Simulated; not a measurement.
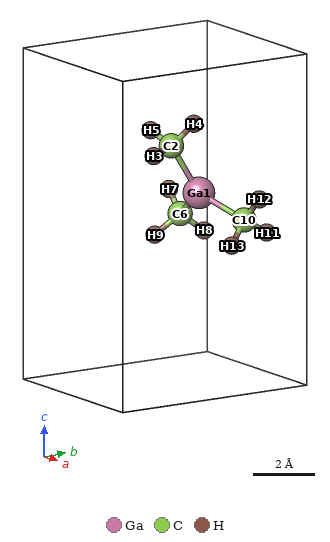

The structure as given in the input (ball-and-stick view of the cell of the calculation, with the vacuum cut short, seen slightly off an axis; atoms are numbered from 1 in the order of the input). Near neighbours in the crystal (not all of them lie inside the picture): Ga has 3 C at 1.98 Å; C has 1 Ga at 1.98 Å and 3 H at 1.10 Å; H has 1 C at 1.10 Å.

Run report: GaH9C3, single-point calculation

The run: single-point calculation of GaH9C3 (molecule in a box, 13 atoms in the cell). Method and program: DFT PBE+D3(BJ), scalar-relativistic, plane waves, PAW, no spin polarisation.

The structure derives from an entry of the Crystallography Open Database. It belongs to a series of runs on one base structure; here: the molecular layer at its places in the relaxed adsorbed structure. Figures and captions count atoms from 1; the log counts them from 0 in places.

**The input**
```yaml
crystal:
  lattice:
    - [9.4588462789, 0.0, 0.0]
    - [-4.7294231394, 8.191601168, 0.0]
    - [0.0, 0.0, 26.1521323928]
  atoms:
    - { symbol: Ga, position: [0.1231161219, 0.8874089696, 0.584070609] }
    - { symbol: C, position: [0.088269144, 0.7568936234, 0.6467229076] }
    - { symbol: H, position: [0.1043977239, 0.651950064, 0.6380293034] }
    - { symbol: H, position: [0.1794553797, 0.8296741441, 0.6759506273] }
    - { symbol: H, position: [-0.0341217363, 0.7101596313, 0.6629398557] }
    - { symbol: C, position: [-0.0638932748, 0.8864401882, 0.5500484726] }
    - { symbol: H, position: [-0.1563999727, 0.8757716383, 0.5775644296] }
    - { symbol: H, position: [-0.0255028519, 0.9956010732, 0.5264681477] }
    - { symbol: H, position: [-0.1231784967, 0.7797536985, 0.5245260807] }
    - { symbol: C, position: [0.3449623434, 1.0125532297, 0.5548896626] }
    - { symbol: H, position: [0.3646667788, 1.1243634228, 0.5359138777] }
    - { symbol: H, position: [0.4401538642, 1.043909088, 0.5838027938] }
    - { symbol: H, position: [0.3601679583, 0.9376186895, 0.5256348425] }
basis:
  ecutwfc: 420
kpoints:
  mp_grid: { grid: [2, 2, 1] }
hamiltonian:
  xc: pbe
  dispersion: d3bj
scf:
  occupations: { method: gaussian, width: 0.05 }
output:
  forces: true
  eigenvalues: true
  write_density: true
  volumetric_format: npy
efield:
  axis: 3
  dipole_correction: true
  ramp_width: 0.04
```

Run on 8 threads of Arm Neoverse V1, 24 GiB of memory available, shared host.

Launch command:
```bash
dft run input.yaml --threads 8 --pin off --max-ram 20480MiB --backend cpu --events-out ev --progress --plain --runs-dir out
```

**Log**
```
Engine: dft, aarch64-unknown-linux-gnu
Pseudopotentials: kind: paw
Pseudopotential: Ga, paw, valence charge 13, recommended cutoff 420 eV (normal), Ga.paw
Pseudopotential: C, paw, valence charge 4, recommended cutoff 420 eV (normal), C.paw
Pseudopotential: H, paw, valence charge 1, recommended cutoff 420 eV (normal), H.paw
Functional definition: PBE
  parameter kappa = 0.804
  parameter beta = 0.06672455060314922
  exchange = pbe_x(kappa = kappa, mu = beta*pi^2/3)
  correlation = pbe_c(beta = beta)
Crystal: 13 atoms, lattice volume = 2026.348 Å³
Basis set: ecut = 420 eV, 39639 PW (Γ), exchange–correlation on 128×128×360 points (8 copies of the dense FFT grid, shifted against one another)
Bands: 30, of which v1, the nominal top of the filled ones, is band 17 counted from 1 (16 counted from 0)
Symmetry: 1 space group operations
Space group: P1 (ITA 1), of the structure as read, at distance tolerance 1.3e-4 Å
k-points: 4
Non-local potential: Ga, projectors of the file, l = 0: 2, l = 1: 2, l = 2: 3, l = 3: 1
Non-local potential: C, projectors of the file, l = 0: 2, l = 1: 2, l = 2: 1
Non-local potential: H, projectors of the file, l = 0: 2, l = 1: 1
PAW form: soft (Blöchl's): semilocal exchange-correlation on the pseudo side does not see the compensation charge
PAW one-centre angular grid: Ga, 590 points (default); XC on 64 Gauss nodes
PAW one-centre angular grid: C, 110 points (default); XC on 64 Gauss nodes
PAW one-centre angular grid: H, 110 points (default); XC on 64 Gauss nodes
Initial density: superposition of atomic densities (neutral atoms: chi_scale 0, normalization atom), corrected by the library's trained network
Initial wavefunctions: pseudopotential atomic-orbital guess
Functional: x = pbe(κ = 0.804, μ = 0.2195149727645171), c = pbe(β = 0.06672455060314922)
SCF iter   1: F=—  HF=-4680.271588 eV  |F-HF|=—  |Δ(HF+E_count)|=         —  Δρ=1.52e-3  dr2=9.94e-2  ethr=1.77e-3  p=-0.007 e·Å  D=-6.17e-4 V/Å  ΔV_dip=0.02 eV  dr2_dipole=3.87e-6  V_vac-E_F(+/−)=4.25/4.23 eV  ⟨swp⟩=9.5  Hψ=829  notcnv=0  defer=6
efield: sawtooth ramp at fractional position 0.0802 (placed from the atoms, in the widest stretch of the axis that holds none; the zero of the levels goes with the place), width 0.0400; the density the first Hamiltonian is built on has a dipole p = -0.007 e·Å; the dipole correction subtracts the counter field D = -6.17e-4 V/Å, which shifts the + side's vacuum level by +0.02 eV against the − side's; the planar-averaged density in the ramp window peaks in size at 1.4e-6 e/Å³
preconditioner: auto → Resta (q_TF=auto, 1.380 Å⁻¹)  ε∞=1.1  [insulator: Δε(μ)=4.990 eV  Ē_g=13.406 eV  σ=0.050 eV  W_gap=1.00  n_scr=82 (ndim 8)  ℏωp=4.8 eV  f_vac=0.854  D(μ)=0.00/eV (n_scr^D=0)  ε∞_Penn≈1.1  vacuum switching on, ρ_ref=1.3e-2 e/Å³]
SCF iter   2: F=—  HF=-4680.257386 eV  |F-HF|=—  |Δ(HF+E_count)|=   1.42e-2  Δρ=6.94e-4  dr2=1.24e-2  ethr=2.92e-4  p=-0.011 e·Å  D=-1.02e-3 V/Å  ΔV_dip=0.03 eV  dr2_dipole=1.30e-7  V_vac-E_F(+/−)=3.93/3.91 eV  ⟨swp⟩=3.0  Hψ=235  notcnv=0  defer=25
SCF iter   3: F=—  HF=-4680.263197 eV  |F-HF|=—  |Δ(HF+E_count)|=   5.81e-3  Δρ=2.17e-4  dr2=2.01e-3  ethr=3.66e-5  p=-0.012 e·Å  D=-1.09e-3 V/Å  ΔV_dip=0.03 eV  dr2_dipole=2.53e-8  V_vac-E_F(+/−)=3.87/3.84 eV  ⟨swp⟩=2.0  Hψ=155  notcnv=0  defer=25
SCF iter   4: F=—  HF=-4680.266442 eV  |F-HF|=—  |Δ(HF+E_count)|=   3.25e-3  Δρ=6.33e-5  dr2=6.98e-5  ethr=5.90e-6  p=-0.013 e·Å  D=-1.15e-3 V/Å  ΔV_dip=0.03 eV  dr2_dipole=5.48e-9  V_vac-E_F(+/−)=3.81/3.78 eV  ⟨swp⟩=3.5  Hψ=197  notcnv=0  defer=25
SCF iter   5: F=—  HF=-4680.266546 eV  |F-HF|=—  |Δ(HF+E_count)|=   1.03e-4  Δρ=2.20e-5  dr2=9.05e-6  ethr=2.05e-7  p=-0.013 e·Å  D=-1.13e-3 V/Å  ΔV_dip=0.03 eV  dr2_dipole=2.89e-10  V_vac-E_F(+/−)=3.80/3.77 eV  ⟨swp⟩=2.0  Hψ=188  notcnv=0  defer=25
SCF iter   6: F=—  HF=-4680.266548 eV  |F-HF|=—  |Δ(HF+E_count)|=   1.84e-6  Δρ=6.41e-6  dr2=8.60e-7  ethr=2.66e-8  p=-0.013 e·Å  D=-1.12e-3 V/Å  ΔV_dip=0.03 eV  dr2_dipole=1.37e-12  V_vac-E_F(+/−)=3.80/3.77 eV  ⟨swp⟩=2.0  Hψ=163  notcnv=0  defer=25
SCF iter   7: F=-4680.266548 eV  HF=-4680.266548 eV  |F-HF|=1.94e-8  |Δ(HF+E_count)|=   5.18e-7  Δρ=1.17e-6  dr2=1.70e-8  ethr=2.94e-10  p=-0.013 e·Å  D=-1.12e-3 V/Å  ΔV_dip=0.03 eV  dr2_dipole=1.77e-14  V_vac-E_F(+/−)=3.80/3.77 eV  ⟨swp⟩=18.2  Hψ=987  notcnv=0
SCF 1 converged in 7 iterations: F = -4680.266548 eV  dr2 = 1.70e-8
  greatest PAW one-centre occupation: 0.995 electrons in one spin orbital (limit 2), on the Ga atom at site 0 (counted from 0), in its partial waves of l = 2
SCF converged after 7 iterations
Free energy (F): -4680.266548 eV
Harris-Foulkes:  -4680.266548 eV  (|F-HF|=1.94e-8)
Internal energy: -4680.266548 eV  (E = F + TS)
E sigma→0 (E₀):  -4680.266548 eV
Fermi energy:    -3.444912 eV
Dipole field:    D = -0.001124 V/Å  (p = -0.012585 e·Å, saw-weighted, corrected)
Work function:   Φ+ = 3.8011 eV   Φ− = 3.7717 eV
Levels:          The Fermi level and band energies are counted from a zero that moves with the ramp; work functions are not
--- Per-component energies (eV) ---
  E_band       = -427.053561
  E_kinetic    = 510.460059
  E_local      = -9925.674361  (includes V_loc(G=0)·N_el)
  E_nonlocal   = 519.876326
  E_hartree    = 4621.776013
  E_xc         = -293.777827
  E_vxc        = -339.880357  (∫ρ·V_xc dr)
  E_paw        = -2290.545923  (= ΣΔE_a)
  E_vpaw       = -435.360838  (= ΣTr[D̂ρ^β])
  E_aug_tail   = -0.012316  (compensation charges beyond the density's cutoff)
  E_efield     = 0.000007  (sawtooth field / dipole correction)
  E_vefield    = -0.016377  (∫n·V_field dr)
  E_ewald      = 2177.851702
  E_disp       = -0.220228  (pairwise vdW)
  E_smearing   = -0.000000  (= −TS)
  E_closure    = 0.000000  (closes the sum)
  Σ components = -4680.266548   (vs F -4680.266548, Δ=0.00e0)
--- Forces (eV/Å), atoms counted from 1 ---
  atom   1  Ga    -0.02163573    -0.01081171     0.06140799
  atom   2  C      0.00197316    -0.01210217     0.01921589
  atom   3  H     -0.00214423     0.00850641     0.00169139
  atom   4  H     -0.00133303    -0.00871656    -0.00458735
  atom   5  H      0.01003824     0.00157928    -0.00740074
  atom   6  C      0.00417011     0.00891345    -0.03906688
  atom   7  H      0.01766376    -0.00041406     0.00733974
  atom   8  H     -0.01506936     0.00831838    -0.00728720
  atom   9  H     -0.00897420    -0.00695558    -0.00014422
  atom  10  C      0.00311086    -0.01519193    -0.01270283
  atom  11  H     -0.00774529     0.04118170    -0.00629939
  atom  12  H     -0.00051951     0.00592552     0.00807013
  atom  13  H      0.02042210    -0.02025185    -0.02025273
  max |Σ_I F_I| component: 4.31e-5 eV/Å
--- Band table (eV) ---
  k-point 0: bands = ["-18.2661", "-18.0113", "-18.0090", "-17.9904", "-17.9832", "-16.3440", "-15.8393", "-15.8194", "-9.5221", "-9.1817", "-9.1552", "-9.1366", "-8.8816", "-8.8622", "-8.7718", "-5.8869", "-5.8619", "-1.0239", "-0.8761", "0.0322", "0.3667", "0.8208", "0.8320", "1.1871", "1.2883", "1.3431", "1.4084", "1.5561", "1.5999", "1.7203"]
  k-point 1: bands = ["-18.2661", "-18.0113", "-18.0090", "-17.9904", "-17.9832", "-16.3439", "-15.8394", "-15.8194", "-9.5221", "-9.1832", "-9.1556", "-9.1367", "-8.8806", "-8.8616", "-8.7714", "-5.8878", "-5.8615", "-1.0302", "-0.4180", "0.0293", "0.4567", "0.6336", "0.8278", "0.8936", "0.9354", "0.9639", "1.3051", "1.3497", "1.3794", "1.4360"]
  k-point 2: bands = ["-18.2660", "-18.0113", "-18.0090", "-17.9904", "-17.9832", "-16.3435", "-15.8402", "-15.8192", "-9.5202", "-9.1829", "-9.1519", "-9.1380", "-8.8803", "-8.8617", "-8.7735", "-5.8996", "-5.8597", "-1.0253", "-0.3555", "-0.1367", "0.4767", "0.5988", "0.8753", "0.9297", "0.9595", "1.0823", "1.2977", "1.3714", "1.3823", "1.4048"]
  k-point 3: bands = ["-18.2661", "-18.0113", "-18.0090", "-17.9904", "-17.9832", "-16.3436", "-15.8401", "-15.8192", "-9.5203", "-9.1825", "-9.1515", "-9.1378", "-8.8807", "-8.8622", "-8.7740", "-5.8987", "-5.8601", "-1.0296", "-0.3860", "-0.0337", "0.4556", "0.6371", "0.8959", "0.9196", "0.9415", "1.0380", "1.3303", "1.3596", "1.3916", "1.4258"]
```

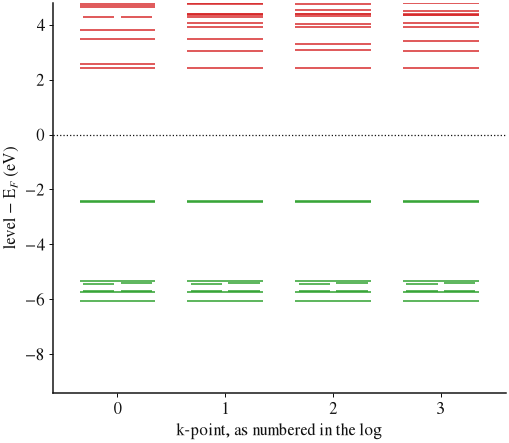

Kohn–Sham levels near the Fermi level (dotted) at the few k-points that the log prints; levels within 0.02 eV of each other stand side by side. Among these points the highest filled and lowest empty levels are 4.83 eV apart, which is the gap on the mesh.

**Summary**

```tsv
quantity	value
outcome	converged
electrons treated	34
free energy	−4680.2665 eV
Fermi energy	−3.445 eV
gap on the k-point mesh	4.83 eV
largest force (length of the vector)	0.066 eV/Å
wall time	3.4 s (CPU time 24 s)
peak memory	2.1 GiB
```
